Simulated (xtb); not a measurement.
Geometry relaxation, with input and output: C$_{3}$H$_{5}$Ge (charge −1) (part 1 of 4)

- system: C$_{3}$H$_{5}$Ge, charge −1, SMILES C#C[CH2][GeH2-]
- method: GFN2-xTB (xtb 6.7.1)

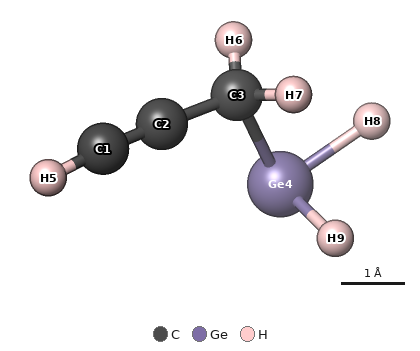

Figure 1. The structure as given in the input (ball-and-stick view, seen at a tilt; atoms are numbered from 1 in the order of the input). Sticks mark near contacts. Bond lengths as drawn: C–C 1.16 to 1.46 Å, C–Ge 2.17 Å, C–H 1.00 to 1.10 Å and Ge–H 1.63 to 1.78 Å.

### Key numbers

| quantity | value |
| --- | --- |
| outcome | converged |
| electrons treated | 22 |
| total energy | −11.004390 hartree |
| dispersion energy | −0.007886 hartree |
| basis functions | 27 |
| HOMO | −3.78 eV |
| LUMO | 0.82 eV |
| zero-point energy | 0.052369 hartree |
| wavenumbers, lowest and highest | 104 and 3346 cm⁻¹ |
| hardware | 1 thread of Intel Xeon @ 2.50GHz (Skylake/Cascade Lake), 189 GiB of memory available, shared host |
| wall time | 0.68 s |
| peak memory | 0.071 GiB |

### Notes

Settings noted for this run: method = gfn2-xtb; task = optfreq; opt_level = normal; x = {}; partner = base.

### Input (input.xyz)
```
9
C3H5Ge
C     -0.33424     1.77374    -1.54259
C      0.10901     0.90549    -0.91267
C      0.63968    -0.18757    -0.09636
Ge    -0.92082    -1.50719     0.64460
H     -0.87091     2.47886    -2.13188
H      1.32085    -0.79324    -0.51417
H      1.02766     0.14163     0.88013
H      0.33924    -2.21915     1.67622
H     -1.23621    -0.58954     1.95381
```

### File input.inp
```
$chrg -1
$spin 0
$end
```

Launched with:
```bash
xtb input.xyz --input input.inp --ohess normal --gfn 2 --parallel 1 > input.out
```

### What the program printed
```
* xtb version 6.7.1
   ID    Z sym.   atoms
    1    6 C      1-3
    2   32 Ge     4
    3    1 H      5-9

           -------------------------------------------------
          |                Calculation Setup                |
           -------------------------------------------------

          program call               : xtb input.xyz --input input.inp --ohess normal --gfn 2 --parallel 1
          coordinate file            : input.xyz
          omp threads                :                     1

           -------------------------------------------------
          |                 G F N 2 - x T B                 |
           -------------------------------------------------

      * Hamiltonian:
        H0-scaling (s, p, d)           1.850000    2.230000    2.230000
        zeta-weighting                 0.500000
      * Dispersion:
        s8                             2.700000
        a1                             0.520000
        a2                             5.000000
        s9                             5.000000
      * Repulsion:
        kExp                           1.500000    1.000000
        rExp                           1.000000
      * Coulomb:
        alpha                          2.000000
        third order                    shell-resolved
        anisotropic                    true
        a3                             3.000000
        a5                             4.000000
        cn-shift                       1.200000
        cn-exp                         4.000000
        max-rad                        5.000000

          ...................................................
          :                      SETUP                      :
          :.................................................:
          :  # basis functions                  27          :
          :  # atomic orbitals                  26          :
          :  # shells                           14          :
          :  # electrons                        22          :
          :  max. iterations                   250          :
          :  Hamiltonian                  GFN2-xTB          :
          :  restarted?                      false          :
          :  GBSA solvation                  false          :
          :  PC potential                    false          :
          :  electronic temp.          300.0000000     K    :
          :  accuracy                    1.0000000          :
          :  -> integral cutoff          0.2500000E+02      :
          :  -> integral neglect         0.1000000E-07      :
          :  -> SCF convergence          0.1000000E-05 Eh   :
          :  -> wf. convergence          0.1000000E-03 e    :
          :  Broyden damping             0.4000000          :
          :  net charge                         -1          :
          :  unpaired electrons                  0          :
          ...................................................

 iter      E             dE          RMSdq      gap      omega  full diag
   1    -11.1304628 -0.111305E+02  0.697E+00    3.35       0.0  T
   2    -11.1880535 -0.575907E-01  0.787E+00    5.12       1.0  T
   3    -11.2201510 -0.320975E-01  0.524E+00    5.01       1.0  T
   4    -11.2057100  0.144410E-01  0.332E+00    4.70       1.0  T
   5    -11.2203197 -0.146097E-01  0.110E+00    4.71       1.0  T
   6    -11.2240321 -0.371240E-02  0.167E-01    4.75       1.0  T
   7    -11.2240699 -0.378491E-04  0.651E-02    4.75       1.0  T
   8    -11.2240737 -0.381719E-05  0.109E-02    4.75       3.1  T
   9    -11.2240738 -0.102968E-06  0.708E-03    4.75       4.7  T
  10    -11.2240739 -0.233876E-07  0.188E-03    4.75      17.7  T
  11    -11.2240739 -0.249326E-08  0.193E-04    4.75     172.6  T
  12    -11.2240739 -0.731859E-11  0.376E-05    4.75     887.2  T

   *** convergence criteria satisfied after 12 iterations ***

         #    Occupation            Energy/Eh            Energy/eV
      -------------------------------------------------------------
         1        2.0000           -0.4293636             -11.6836
       ...           ...                  ...                  ...
         5        2.0000           -0.2872723              -7.8171
         6        2.0000           -0.2816734              -7.6647
         7        2.0000           -0.2480129              -6.7488
         8        2.0000           -0.2268016              -6.1716
         9        2.0000           -0.1804501              -4.9103
        10        2.0000           -0.1701868              -4.6310
        11        2.0000           -0.1348229              -3.6687 (HOMO)
        12                          0.0396846               1.0799 (LUMO)
        13                          0.0466041               1.2682
        14                          0.0524701               1.4278
        15                          0.0930152               2.5311
        16                          0.2218075               6.0357
       ...                                ...                  ...
        26                          1.8163989              49.4267
      -------------------------------------------------------------
                  HL-Gap            0.1745076 Eh            4.7486 eV
             Fermi-level           -0.0475692 Eh           -1.2944 eV

 SCC (total)                   0 d,  0 h,  0 min,  0.013 sec
 SCC setup                      ...        0 min,  0.000 sec (  1.346%)
 Dispersion                     ...        0 min,  0.000 sec (  0.704%)
 classical contributions        ...        0 min,  0.000 sec (  0.228%)
 integral evaluation            ...        0 min,  0.002 sec ( 13.997%)
 iterations                     ...        0 min,  0.007 sec ( 54.141%)
 molecular gradient             ...        0 min,  0.003 sec ( 26.880%)
 printout                       ...        0 min,  0.000 sec (  2.361%)

         :::::::::::::::::::::::::::::::::::::::::::::::::::::
         ::                     SUMMARY                     ::
         :::::::::::::::::::::::::::::::::::::::::::::::::::::
         :: total energy             -10.988983802826 Eh    ::
         :: gradient norm              0.211613566442 Eh/a0 ::
         :: HOMO-LUMO gap              4.748592277978 eV    ::
         ::.................................................::
         :: SCC energy               -11.224073192655 Eh    ::
         :: -> isotropic ES            0.116507321868 Eh    ::
         :: -> anisotropic ES          0.009911715616 Eh    ::
         :: -> anisotropic XC          0.010121166089 Eh    ::
         :: -> dispersion             -0.007920647127 Eh    ::
         :: repulsion energy           0.235089389829 Eh    ::
         :: add. restraining           0.000000000000 Eh    ::
         :: total charge              -1.000000000000 e     ::
         :::::::::::::::::::::::::::::::::::::::::::::::::::::

      -----------------------------------------------------------
     |                   =====================                   |
     |                        A N C O P T                        |
     |                   =====================                   |
     |               Approximate Normal Coordinate               |
     |                Rational Function Optimizer                |
      -----------------------------------------------------------
      -----------------------------------------------------------
     |                   =====================                   |
     |                        A N C O P T                        |
     |                   =====================                   |
     |               Approximate Normal Coordinate               |
     |                Rational Function Optimizer                |
      -----------------------------------------------------------

          ...................................................
          :                      SETUP                      :
          :.................................................:
          :   optimization level            normal          :
          :   max. optcycles                   200          :
          :   ANC micro-cycles                  20          :
          :   degrees of freedom                21          :
          :.................................................:
          :   RF solver                   davidson          :
          :   write xtbopt.log                true          :
          :   linear?                        false          :
          :   energy convergence         0.5000000E-05 Eh   :
          :   grad. convergence          0.1000000E-02 Eh/α :
          :   maxmium RF displ.          1.0000000          :
          :   Hlow (freq-cutoff)         0.1000000E-01      :
          :   Hmax (freq-cutoff)         5.0000000          :
          :   S6 in model hess.         20.0000000          :
          ...................................................

generating ANC from exact Hessian ...
Using Lindh-Hessian (1995)
 Shifting diagonal of input Hessian by    9.7641326055952493E-003
 Lowest  eigenvalues of input Hessian
    0.000000    0.000000    0.000000    0.000000    0.000000    0.000000
    0.010000    0.010317    0.010739    0.011498    0.011902    0.013238
    0.015205    0.018818    0.055656    0.092960    0.125151    0.129672
 Highest eigenvalues
    0.445350    0.646510    0.758353    1.124407    1.335288    2.672880

........................................................................
.............................. CYCLE    1 ..............................
........................................................................

 iter      E             dE          RMSdq      gap      omega  full diag
   1    -11.2240739 -0.112241E+02  0.792E-06    4.75       0.0  T
   2    -11.2240739 -0.284217E-13  0.652E-06    4.75    5115.9  T
   3    -11.2240739 -0.515143E-13  0.320E-06    4.75   10419.3  T
     SCC iter.                  ...        0 min,  0.003 sec
     gradient                   ...        0 min,  0.003 sec
 * total energy  :   -10.9889838 Eh     change       -0.3939959E-11 Eh
   gradient norm :     0.2116130 Eh/α   predicted     0.0000000E+00 (-100.00%)
   displ. norm   :     0.2640473 α      lambda       -0.2581457E-01
   maximum displ.:     0.1303884 α      in ANC's #6, #8, #9, ...

........................................................................
.............................. CYCLE    2 ..............................
........................................................................

 iter      E             dE          RMSdq      gap      omega  full diag
   1    -11.1918006 -0.111918E+02  0.791E-01    4.39       0.0  T
   2    -11.1917279  0.727262E-04  0.550E-01    4.51       1.0  T
   3    -11.1920187 -0.290849E-03  0.400E-01    4.48       1.0  T
   4    -11.1927117 -0.692993E-03  0.982E-02    4.48       1.0  T
   5    -11.1927515 -0.398015E-04  0.390E-02    4.49       1.0  T
   6    -11.1927518 -0.238732E-06  0.168E-02    4.49       2.0  T
   7    -11.1927523 -0.548809E-06  0.538E-03    4.49       6.2  T
   8    -11.1927523 -0.208406E-07  0.107E-03    4.49      31.3  T
   9    -11.1927523 -0.682132E-09  0.120E-04    4.49     278.2  T
  10    -11.1927523 -0.174971E-11  0.407E-05    4.49     818.3  T
     SCC iter.                  ...        0 min,  0.004 sec
     gradient                   ...        0 min,  0.003 sec
 * total energy  :   -11.0026655 Eh     change       -0.1368165E-01 Eh
   gradient norm :     0.0352591 Eh/α   predicted    -0.1380719E-01 (   0.92%)
   displ. norm   :     0.2179514 α      lambda       -0.2562738E-02
   maximum displ.:     0.1202439 α      in ANC's #6, #7, #3, ...

........................................................................
.............................. CYCLE    3 ..............................
........................................................................

 iter      E             dE          RMSdq      gap      omega  full diag
   1    -11.1979614 -0.111980E+02  0.397E-01    4.53       0.0  T
   2    -11.1979775 -0.161289E-04  0.310E-01    4.48       1.0  T
   3    -11.1979519  0.256341E-04  0.151E-01    4.48       1.0  T
   4    -11.1979143  0.376115E-04  0.134E-01    4.47       1.0  T
   5    -11.1980101 -0.958521E-04  0.546E-02    4.47       1.0  T
   6    -11.1980127 -0.258255E-05  0.967E-03    4.47       3.4  T
   7    -11.1980127 -0.453603E-07  0.202E-03    4.47      16.5  T
   8    -11.1980127 -0.199043E-08  0.442E-04    4.47      75.4  T
   9    -11.1980127 -0.741203E-10  0.579E-05    4.47     576.0  T
     SCC iter.                  ...        0 min,  0.003 sec
     gradient                   ...        0 min,  0.003 sec
 * total energy  :   -11.0038756 Eh     change       -0.1210098E-02 Eh
   gradient norm :     0.0149654 Eh/α   predicted    -0.1342240E-02 (  10.92%)
   displ. norm   :     0.2033800 α      lambda       -0.1238770E-02
   maximum displ.:     0.1007911 α      in ANC's #2, #6, #8, ...

........................................................................
.............................. CYCLE    4 ..............................
........................................................................

 iter      E             dE          RMSdq      gap      omega  full diag
   1    -11.2013242 -0.112013E+02  0.620E-01    4.62       0.0  T
   2    -11.2013243 -0.102513E-06  0.388E-01    4.64       1.0  T
   3    -11.2008566  0.467746E-03  0.245E-01    4.63       1.0  T
   4    -11.2013612 -0.504610E-03  0.355E-02    4.63       1.0  T
   5    -11.2013676 -0.639806E-05  0.162E-02    4.64       2.1  T
   6    -11.2013676 -0.626487E-07  0.403E-03    4.64       8.3  T
   7    -11.2013677 -0.794527E-07  0.125E-03    4.64      26.6  T
   8    -11.2013677 -0.357687E-10  0.651E-04    4.64      51.2  T
   9    -11.2013677 -0.353207E-09  0.740E-05    4.64     450.7  T
     SCC iter.                  ...        0 min,  0.003 sec
     gradient                   ...        0 min,  0.003 sec
 * total energy  :   -11.0037890 Eh     change        0.8652441E-04 Eh
   gradient norm :     0.0154099 Eh/α   predicted    -0.6450040E-03 (-845.46%)
   displ. norm   :     0.1146735 α      lambda       -0.8792857E-03
   maximum displ.:     0.0654012 α      in ANC's #6, #8, #1, ...

........................................................................
.............................. CYCLE    5 ..............................
........................................................................

 iter      E             dE          RMSdq      gap      omega  full diag
   1    -11.2005811 -0.112006E+02  0.369E-01    4.59       0.0  T
   2    -11.2005740  0.708318E-05  0.243E-01    4.58       1.0  T
   3    -11.2003465  0.227428E-03  0.180E-01    4.59       1.0  T
   4    -11.2006023 -0.255780E-03  0.183E-02    4.58       1.8  T
   5    -11.2006049 -0.255008E-05  0.109E-02    4.58       3.0  T
   6    -11.2006049 -0.708632E-07  0.394E-03    4.58       8.5  T
   7    -11.2006050 -0.158792E-07  0.767E-04    4.58      43.5  T
   8    -11.2006050 -0.166434E-09  0.333E-04    4.58     100.0  T
     SCC iter.                  ...        0 min,  0.005 sec
     gradient                   ...        0 min,  0.003 sec
 * total energy  :   -11.0042313 Eh     change       -0.4422522E-03 Eh
   gradient norm :     0.0048838 Eh/α   predicted    -0.4454253E-03 (   0.72%)
   displ. norm   :     0.1025743 α      lambda       -0.2063556E-03
   maximum displ.:     0.0698016 α      in ANC's #7, #1, #2, ...

........................................................................
.............................. CYCLE    6 ..............................
........................................................................

 iter      E             dE          RMSdq      gap      omega  full diag
   1    -11.1987308 -0.111987E+02  0.254E-01    4.60       0.0  T
   2    -11.1987319 -0.104053E-05  0.154E-01    4.58       1.0  T
   3    -11.1986821  0.497534E-04  0.788E-02    4.59       1.0  T
   4    -11.1987347 -0.525822E-04  0.114E-02    4.59       2.9  T
   5    -11.1987357 -0.993340E-06  0.619E-03    4.59       5.4  T
   6    -11.1987357 -0.456502E-07  0.111E-03    4.59      30.0  T
   7    -11.1987357 -0.165749E-08  0.519E-04    4.59      64.2  T
   8    -11.1987357 -0.112230E-09  0.749E-05    4.59     444.9  T
     SCC iter.                  ...        0 min,  0.003 sec
     gradient                   ...        0 min,  0.003 sec
 * total energy  :   -11.0041570 Eh     change        0.7426068E-04 Eh
   gradient norm :     0.0057158 Eh/α   predicted    -0.1042620E-03 (-240.40%)
   displ. norm   :     0.0703265 α      lambda       -0.2666584E-03
   maximum displ.:     0.0455299 α      in ANC's #7, #2, #6, ...
```
